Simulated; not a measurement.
# States across NbN/Be₂C/NbN

The density of states of NbN/Be₂C/NbN, layer by layer along the current (PBE). Dotted lines bound the barrier, the dashed one is the Fermi level; the scale's end colour stands for higher values too. The parts are NbN rock salt (111), Be2C fluorite (111) and NbN rock salt (111). To fit on one net, parts of the stack are strained in the plane by up to 2.0 %. The stack stands between vacuum, so its outermost layers are free surfaces.

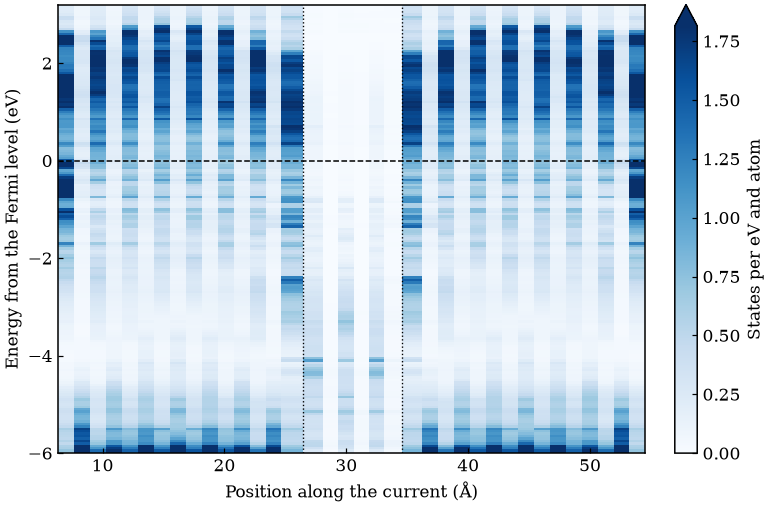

Within 0.15 eV of the Fermi level the layers inside both electrodes have 0.17 to 0.29 (N) and about 0.79 (Nb) states per eV and atom; the barrier's first layer has 0.081 (Be/C), its last one 0.013 (Be), and those between them about 0.0042 (Be) and 0.024 to 0.076 (Be/C). Only some of the empty bands were computed, so the map stops below the last of them and may lack states near its top.

Cost of the run (SCF, transmission and DOS, PBE, Be6Nb16C3N14, 39 atoms, k-mesh 12×12×1, cutoff 420 eV): 1.9 min of wall time on 4 threads of Arm Neoverse V1, shared host.
